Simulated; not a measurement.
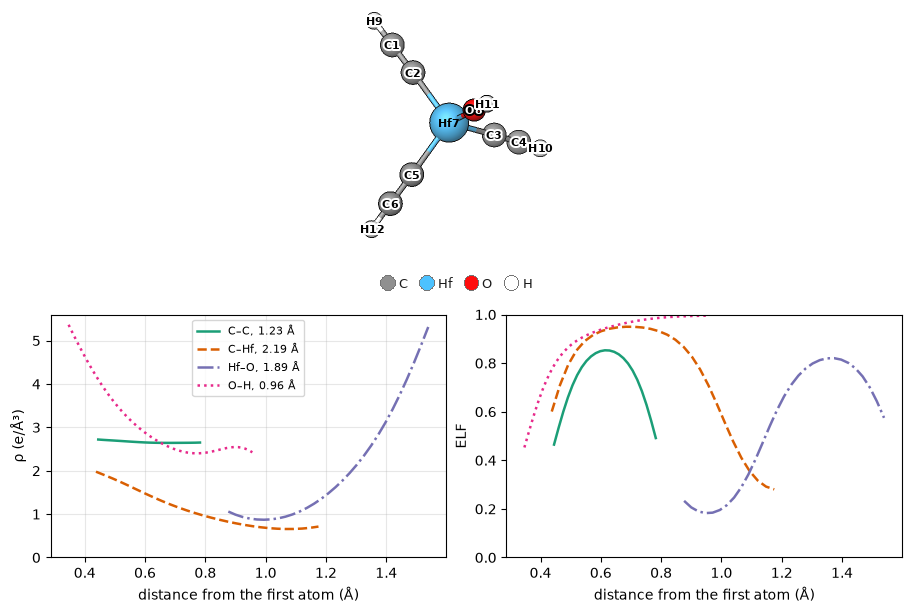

The picture shows: C6H4HfO (SMILES C#[C][Hf]([OH])([C]#C)[C]#C). Electron density and ELF along straight lines between neighbouring atoms. The curves leave out the atomic cores. The structure is drawn too.

Geometry: PBE0-D4/def2-SVP; core potentials replace the inner electrons of Hf.

Computed with an electronic-structure code, isolated molecule in a Gaussian basis; Kohn-Sham density functional theory, functional PBE0.

Input file:

```
crystal:
  periodic: [false, false, false]
  atoms:
    - {symbol: C, position_ang: [-2.412302, 2.013866, 0.961760]}
    - {symbol: C, position_ang: [-1.397819, 1.396955, 0.652140]}
    - {symbol: C, position_ang: [0.307363, -0.214443, -2.050060]}
    - {symbol: C, position_ang: [0.241804, -0.489809, -3.244017]}
    - {symbol: C, position_ang: [0.451519, -1.606411, 1.243611]}
    - {symbol: C, position_ang: [0.462453, -2.654676, 1.881296]}
    - {symbol: Hf, position_ang: [0.373320, 0.246793, 0.086193]}
    - {symbol: O, position_ang: [1.923188, 1.273059, 0.451563]}
    - {symbol: H, position_ang: [-3.304762, 2.552662, 1.232554]}
    - {symbol: H, position_ang: [0.181307, -0.733225, -4.291492]}
    - {symbol: H, position_ang: [2.704977, 1.790928, 0.636746]}
    - {symbol: H, position_ang: [0.468951, -3.575688, 2.439695]}
basis:
  gaussian: {orbitals: def2-SVPD}
hamiltonian: {xc: {name: PBE0}}
output: {forces: true, orbitals: {seedname: orbitals}}
```

Command:

```sh
dft run input.yaml --threads 2 --pin off --max-ram 6090MiB --events-out events.jsonl --progress --plain --runs-dir runs
```

> What can be read from the curves?

C–C (1.23 Å): ρ is about 2.6 e/Å³ halfway; the ELF peaks at about 0.85 between the atoms; a multiple bond.
C–Hf (2.19 Å): the density is about 0.66 e/Å³ at the midpoint; the ELF peaks at about 0.95 in the valence shell of C, 0.7 Å from its nucleus, and is about 0.35 at the midpoint.
Hf–O (1.89 Å): the density is about 0.9 e/Å³ at the midpoint; the ELF peaks at about 0.80 in the valence shell of O, 0.5 Å from its nucleus, and drops to about 0.20 between the two atoms.
O–H (0.96 Å): ρ is about 3.8 e/Å³ halfway; the ELF climbs to about 1 towards the hydrogen, as it does in any bond to H (an ordinary covalent bond to hydrogen).

The run behind this (12 atoms in its input) took 11 s (wall time) on 2 threads of Arm Neoverse V2. The host was shared, and the program was a development build.
